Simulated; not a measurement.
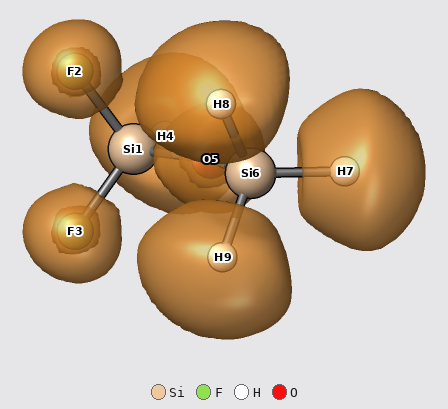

Figure 1: F₂H₄OSi₂. Isosurface of the ELF at 0.75 (orange), seen at an oblique angle. Core shells and regions of very low density are left out.

The product side of a reaction path; geometry: PBE0-D4/def2-TZVP.

Level of theory: RKS PBE0-D4/def2-TZVPP.

Input file:

```
crystal:
  periodic: [false, false, false]
  atoms:
    - {symbol: Si, position_ang: [-1.271152, -0.908855, 0.007704]}
    - {symbol: F, position_ang: [-1.080780, -1.702421, 1.362828]}
    - {symbol: F, position_ang: [-0.937815, -1.921606, -1.160881]}
    - {symbol: H, position_ang: [-2.662980, -0.470523, -0.108771]}
    - {symbol: O, position_ang: [-0.268610, 0.336343, -0.044702]}
    - {symbol: Si, position_ang: [1.230631, 1.012781, -0.018980]}
    - {symbol: H, position_ang: [1.062220, 2.479146, -0.143254]}
    - {symbol: H, position_ang: [1.900773, 0.682807, 1.262077]}
    - {symbol: H, position_ang: [2.027613, 0.492528, -1.156121]}
basis:
  gaussian: {orbitals: def2-TZVPP}
hamiltonian: {xc: pbe0, dispersion: d4}
output: {orbitals: {seedname: orbitals}}
```

Command:

```sh
dft run in.yaml --threads 4 --pin off --events-out ev --progress --plain --max-ram 9574MiB
```

**What do the ELF domains correspond to?**

The ELF exceeds this value in four regions around hydrogen nuclei, one region on O in which the atom's valence shell and bonds are merged and two regions wrapped around F (its lone pairs, merged into a ring or cap).

Values along some short contacts:
Si–F (1.58 Å): the ELF peaks at about 0.85 in the valence shell of F, 0.6 Å from its nucleus, and is about 0.50 at the midpoint. Si–O (1.60 Å): the ELF peaks at about 0.85 between the atoms: a short, strongly polar bond.

Run time: the PBE0-D4/def2-TZVPP run behind this (9 atoms in its input) took 2.3 s (wall time) on 4 threads of Arm Neoverse V2. The host was shared, so the time is rough. The program was a development build.
